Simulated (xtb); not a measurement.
**Geometry relaxation, with input and output: C3H3Cl2F (charge +1) (part 1 of 3)**

- system: C3H3Cl2F, charge +1, multiplicity 2
- method: GFN1-xTB (xtb 6.7.1)

The geometry is that of the parent species in another charge or spin state. The geometry comes from this level: RDKit embedding + MMFF94.

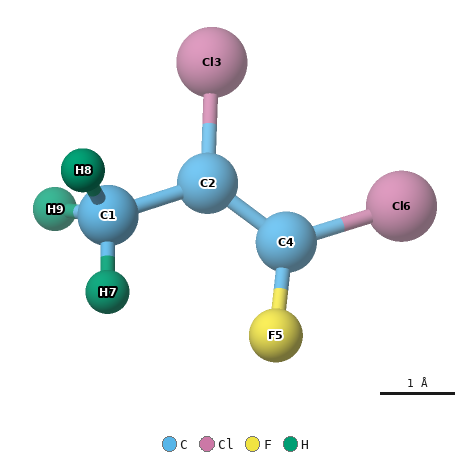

*The input geometry (ball-and-stick view, seen at a tilt; atoms are numbered from 1 in the order of the input).*

Bond lengths as drawn: C–C 1.34 to 1.50 Å, C–Cl 1.73 to 1.74 Å, C–F 1.35 Å and C–H 1.09 to 1.10 Å.

## Input file
```python
from pathlib import Path
import subprocess as sp
from rdkit import Chem
from rdkit.Chem import AllChem

smiles = "CC(Cl)=C(F)Cl"
m = Chem.AddHs(Chem.MolFromSmiles(smiles))
params = AllChem.ETKDGv3()
params.randomSeed = 718
AllChem.EmbedMolecule(m, params)
AllChem.MMFFOptimizeMolecule(m)
Path("embedded.xyz").write_text(Chem.MolToXYZBlock(m))

cmd = ["xtb", "embedded.xyz", "--gfn", "1", "--ohess", "extreme", "-v", "--dipole", "--chrg", "1", "-u", "1", "-I", "xcontrol"]
with open("xtb.out", "w") as log:
    sp.run(cmd, stdout=log, stderr=sp.DEVNULL)
print(open("xtb.out").read())
```

## File xcontrol
```
$opt
   maxdispl=0.3
$end
```

## File embedded.xyz
```
9

C     -1.174936   -0.165971   -0.104077
C      0.175093    0.404973    0.197384
Cl     0.123466    1.970048    0.944894
C      1.322059   -0.230907   -0.082663
F      1.263970   -1.450196   -0.667083
Cl     2.887176    0.412391    0.257924
H     -1.112422   -1.152596   -0.574671
H     -1.759051   -0.277244    0.815672
H     -1.725356    0.489502   -0.787379
```

Machine: 1 thread of Arm Neoverse V1, 24 GiB of memory available, shared host.

Run as:
```bash
python job.py
```

## The program's output
```
* xtb version 6.7.1
$$$$$$$$$$$$$$$$$$$$$$$$$$$$$$$$$$$$$$$$$$$$$$$$$$$$$$$$$$$$$$$$$$$$$$$$
 CONSTRAINTS & SCANS: DEBUG SECTION
$$$$$$$$$$$$$$$$$$$$$$$$$$$$$$$$$$$$$$$$$$$$$$$$$$$$$$$$$$$$$$$$$$$$$$$$
   ID    Z sym.   atoms
    1    6 C      1, 2, 4
    2   17 Cl     3, 6
    3    9 F      5
    4    1 H      7-9
$$$$$$$$$$$$$$$$$$$$$$$$$$$$$$$$$$$$$$$$$$$$$$$$$$$$$$$$$$$$$$$$$$$$$$$$

           -------------------------------------------------
          |                Calculation Setup                |
           -------------------------------------------------

          program call               : xtb embedded.xyz --gfn 1 --ohess extreme -v --dipole --chrg 1 -u 1 -I xcontrol
          coordinate file            : embedded.xyz
          xtbhome directory          : .
          path for xtb               : [file]
          xcontrol input file        : xcontrol
          omp threads                :                     1

           -------------------------------------------------
          |                 G F N 1 - x T B                 |
           -------------------------------------------------

      * Hamiltonian:
        H0-scaling (s, p, d)           1.850000    2.250000    2.000000
        zeta-weighting                 0.000000
      * Dispersion:
        s8                             2.400000
        a1                             0.630000
        a2                             5.000000
        s9                             0.000000
      * Repulsion:
        kExp                           1.500000
        rExp                           1.000000
      * Coulomb:
        alpha                          2.000000
        third order                    atomic
        anisotropic                    false
      * Halogen bond correction:
        rad-scale                      1.300000
        damping                        0.440000

          ...................................................
          :                      SETUP                      :
          :.................................................:
          :  # basis functions                  42          :
          :  # atomic orbitals                  40          :
          :  # shells                           20          :
          :  # electrons                        35          :
          :  # halogen bonds                     0          :
          :  max. iterations                   250          :
          :  Hamiltonian                  GFN1-xTB          :
          :  restarted?                      false          :
          :  GBSA solvation                  false          :
          :  PC potential                    false          :
          :  electronic temp.          300.0000000     K    :
          :  accuracy                    1.0000000          :
          :  -> integral cutoff          0.2500000E+02      :
          :  -> integral neglect         0.1000000E-07      :
          :  -> SCF convergence          0.1000000E-05 Eh   :
          :  -> wf. convergence          0.2000000E-04 e    :
          :  Broyden damping             0.4000000          :
          :  net charge                          1          :
          :  unpaired electrons                  1          :
          ...................................................

 iter      E             dE          RMSdq      gap      omega  full diag
   1    -21.1415592 -0.211416E+02  0.745E+00    4.05       0.0  T
   2    -21.1778390 -0.362797E-01  0.443E+00    3.90       1.0  T
   3    -21.1720398  0.579914E-02  0.108E+00    4.08       1.0  T
   4    -21.1804652 -0.842542E-02  0.310E-01    3.92       1.0  T
   5    -21.1808867 -0.421468E-03  0.878E-02    3.96       1.0  T
   6    -21.1809182 -0.314499E-04  0.289E-02    3.95       1.2  T
   7    -21.1809204 -0.218425E-05  0.782E-03    3.95       4.3  T
   8    -21.1809206 -0.287262E-06  0.101E-03    3.95      32.8  T
   9    -21.1809206 -0.475869E-08  0.281E-04    3.95     118.7  T
  10    -21.1809206 -0.878906E-10  0.654E-05    3.95     510.0  T
  11    -21.1809206 -0.514788E-11  0.405E-05    3.95     822.9  T

   *** convergence criteria satisfied after 11 iterations ***

         #    Occupation            Energy/Eh            Energy/eV
      -------------------------------------------------------------
         1        2.0000           -1.1645602             -31.6893
       ...           ...                  ...                  ...
        12        2.0000           -0.7317555             -19.9121
        13        2.0000           -0.7080481             -19.2670
        14        2.0000           -0.7077524             -19.2589
        15        2.0000           -0.6889135             -18.7463
        16        2.0000           -0.6805839             -18.5196
        17        2.0000           -0.6684394             -18.1892
        18        1.0000           -0.6348363             -17.2748 (HOMO)
        19                         -0.4895636             -13.3217 (LUMO)
        20                         -0.4315344             -11.7426
        21                         -0.4276846             -11.6379
        22                         -0.3235454              -8.8041
        23                         -0.3109436              -8.4612
       ...                                ...                  ...
        40                          0.3225844               8.7780
      -------------------------------------------------------------
                  HL-Gap            0.1452727 Eh            3.9531 eV
             Fermi-level           -0.6069189 Eh          -16.5151 eV

 SCC (total)                   0 d,  0 h,  0 min,  0.009 sec
 SCC setup                      ...        0 min,  0.000 sec (  0.890%)
 Dispersion                     ...        0 min,  0.000 sec (  0.350%)
 classical contributions        ...        0 min,  0.000 sec (  0.076%)
 integral evaluation            ...        0 min,  0.002 sec ( 23.129%)
 iterations                     ...        0 min,  0.003 sec ( 37.194%)
 molecular gradient             ...        0 min,  0.003 sec ( 36.833%)
 printout                       ...        0 min,  0.000 sec (  1.369%)

         :::::::::::::::::::::::::::::::::::::::::::::::::::::
         ::                     SUMMARY                     ::
         :::::::::::::::::::::::::::::::::::::::::::::::::::::
         :: total energy             -21.052902080562 Eh    ::
         :: gradient norm              0.109558768025 Eh/a0 ::
         :: HOMO-LUMO gap              3.953070083312 eV    ::
         ::.................................................::
         :: HOMO orbital eigv.       -17.274774242057 eV    ::
         :: LUMO orbital eigv.       -13.321704158745 eV    ::
         ::.................................................::
         :: SCC energy               -21.180920643825 Eh    ::
         :: -> electrostatic           0.130692586301 Eh    ::
         :: repulsion energy           0.131684448346 Eh    ::
         :: dispersion energy         -0.003665885082 Eh    ::
         :: halogen bond corr.         0.000000000000 Eh    ::
         :: add. restraining           0.000000000000 Eh    ::
         :: total charge               1.000000000000 e     ::
         ::.................................................::
         :: atomisation energy         1.308214486627 Eh    ::
         :::::::::::::::::::::::::::::::::::::::::::::::::::::

      -----------------------------------------------------------
     |                   =====================                   |
     |                        A N C O P T                        |
     |                   =====================                   |
     |               Approximate Normal Coordinate               |
     |                Rational Function Optimizer                |
      -----------------------------------------------------------

          ...................................................
          :                      SETUP                      :
          :.................................................:
          :   optimization level           extreme          :
          :   max. optcycles                   200          :
          :   ANC micro-cycles                  20          :
          :   degrees of freedom                21          :
          :.................................................:
          :   RF solver                   davidson          :
          :   write xtbopt.log                true          :
          :   linear?                        false          :
          :   energy convergence         0.5000000E-07 Eh   :
          :   grad. convergence          0.5000000E-04 Eh/α :
          :   maximum RF displ.          0.3000000          :
          :   Hlow (freq-cutoff)         0.1000000E-01      :
          :   Hmax (freq-cutoff)         5.0000000          :
          :   S6 in model hess.         20.0000000          :
          ...................................................

generating ANC from exact Hessian ...
Using Lindh-Hessian (1995)
 Shifting diagonal of input Hessian by    1.9075952777699561E-003
 Lowest  eigenvalues of input Hessian
    0.000000    0.000000    0.000000    0.000000    0.000000    0.000000
    0.010000    0.011979    0.023753    0.026240    0.046582    0.060200
    0.070710    0.081056    0.117089    0.130652    0.157253    0.193324
 Highest eigenvalues
    0.990530    1.088957    1.110994    1.338834    1.731529    1.911919

........................................................................
.............................. CYCLE    1 ..............................
........................................................................

 iter      E             dE          RMSdq      gap      omega  full diag
   1    -21.1809206 -0.211809E+02  0.435E-06    3.95       0.0  T
   2    -21.1809206 -0.110134E-12  0.129E-06    3.95   25896.1  T
   3    -21.1809206 -0.426326E-13  0.621E-07    3.95   53681.5  T
     SCC iter.                  ...        0 min,  0.001 sec
     gradient                   ...        0 min,  0.003 sec
 * total energy  :   -21.0529021 Eh     change       -0.1549338E-10 Eh
   gradient norm :     0.1095591 Eh/α   predicted     0.0000000E+00 (-100.00%)
   displ. norm   :     0.1567310 α      lambda       -0.1031164E-01
   maximum displ.:     0.0933020 α      in ANC's #12, #14, #3, ...

........................................................................
.............................. CYCLE    2 ..............................
........................................................................

 iter      E             dE          RMSdq      gap      omega  full diag
   1    -21.1903178 -0.211903E+02  0.106E-01    3.72       0.0  T
   2    -21.1903607 -0.429554E-04  0.529E-02    3.71       1.0  T
   3    -21.1903706 -0.986702E-05  0.349E-02    3.72       1.0  T
   4    -21.1903720 -0.143780E-05  0.326E-03    3.71      10.2  T
   5    -21.1903721 -0.426808E-07  0.769E-04    3.71      43.4  T
   6    -21.1903721 -0.463883E-08  0.232E-04    3.71     143.5  T
   7    -21.1903721 -0.129742E-09  0.968E-05    3.71     344.3  T
   8    -21.1903721 -0.161684E-10  0.271E-05    3.71    1232.2  T
     SCC iter.                  ...        0 min,  0.002 sec
     gradient                   ...        0 min,  0.003 sec
 * total energy  :   -21.0605699 Eh     change       -0.7667844E-02 Eh
   gradient norm :     0.0558317 Eh/α   predicted    -0.5282467E-02 ( -31.11%)
   displ. norm   :     0.1447202 α      lambda       -0.4980180E-02
   maximum displ.:     0.0720793 α      in ANC's #14, #3, #12, ...

........................................................................
.............................. CYCLE    3 ..............................
........................................................................

 iter      E             dE          RMSdq      gap      omega  full diag
   1    -21.1978720 -0.211979E+02  0.890E-02    3.50       0.0  T
   2    -21.1978925 -0.205218E-04  0.514E-02    3.49       1.0  T
   3    -21.1978958 -0.332808E-05  0.312E-02    3.50       1.1  T
   4    -21.1978969 -0.104651E-05  0.287E-03    3.49      11.6  T
   5    -21.1978969 -0.578999E-07  0.101E-03    3.50      33.1  T
   6    -21.1978969 -0.851127E-08  0.326E-04    3.50     102.4  T
   7    -21.1978969 -0.291976E-09  0.887E-05    3.50     375.7  T
   8    -21.1978969 -0.799716E-11  0.328E-05    3.50    1015.7  T
     SCC iter.                  ...        0 min,  0.002 sec
     gradient                   ...        0 min,  0.003 sec
 * total energy  :   -21.0629801 Eh     change       -0.2410140E-02 Eh
   gradient norm :     0.0107106 Eh/α   predicted    -0.2542242E-02 (   5.48%)
   displ. norm   :     0.0525638 α      lambda       -0.1953227E-03
   maximum displ.:     0.0491966 α      in ANC's #3, #12, #14, ...

........................................................................
.............................. CYCLE    4 ..............................
........................................................................
```

The xtb run behind this (9 atoms in its input) needed 0.69 s (wall time) on one thread of Arm Neoverse V1. The machine was shared, so the time is rough.
